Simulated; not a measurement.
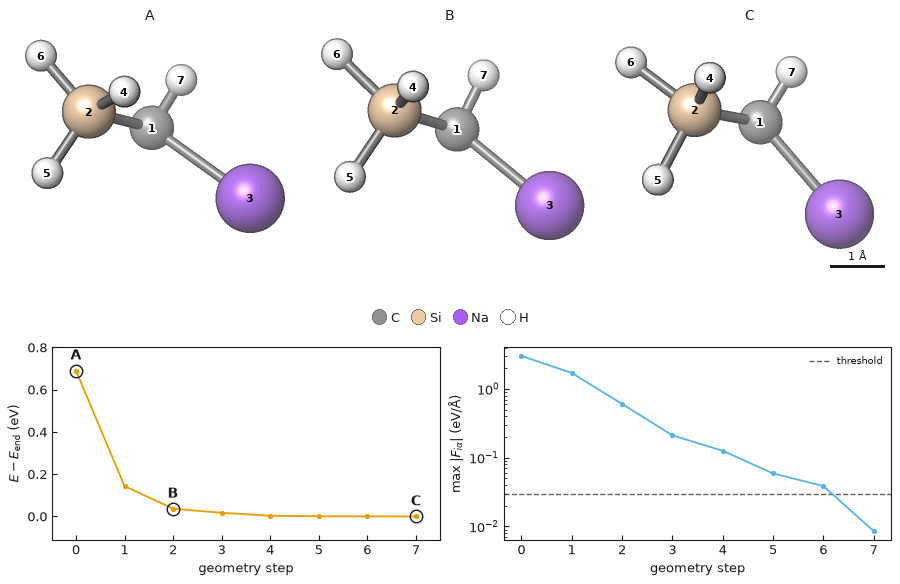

Frames of a relaxation of CH$_{4}$NaSi (charge −1), marked on the history of the run. The picture is a ball-and-stick view, seen from a free direction.

Method: RKS PBE-D4/def2-SVPD. Set-up: force threshold 0.03 eV/Å; at most 250 steps.

What happens along the run?

Over 7 geometry steps the energy falls by 0.691 eV. Largest force component: 3 eV/Å at the start, 0.0086 eV/Å at the end. The atom that moves furthest after the best rigid fit is Na3 (0.44 Å). By element the largest moves are Na 0.44 Å, H 0.42 Å, C 0.26 Å, Si 0.11 Å. Some distances before and after: Si2–H4 1.420 → 1.550 Å, C1–Si2 1.955 → 1.831 Å, Si2–H5 1.420 → 1.529 Å, C1–Na3 2.410 → 2.306 Å. Among the angles between lasting bonds that change: Na3–C1–H7 91.9° → 108.6°, Si2–C1–H7 96.0° → 110.5°, C1–Si2–H4 114.5° → 125.5°. From step 0 to 2: H4 moves most (0.33 Å), energy −0.654 eV. From step 2 to 7: Na3 moves most (0.28 Å), energy −0.037 eV.

| step | E − E(0), eV | largest force component, eV/Å |
| --- | --- | --- |
| 0 | 0.0000 | 3.0184 |
| 1 | -0.5471 | 1.7083 |
| 2 | -0.6542 | 0.6052 |
| 3 | -0.6734 | 0.2115 |
| 4 | -0.6876 | 0.1260 |
| 5 | -0.6900 | 0.0591 |
| 6 | -0.6904 | 0.0388 |
| 7 | -0.6910 | 0.0086 |

Cost: the run behind this (7 atoms in its input) took 13 s on 2 threads of Intel Xeon Platinum 8488C. The command was `dft run in.yaml --threads 2 --pin off --events-out ev --progress --plain --max-ram 4352MiB`. The host was shared, and the program was a development build.
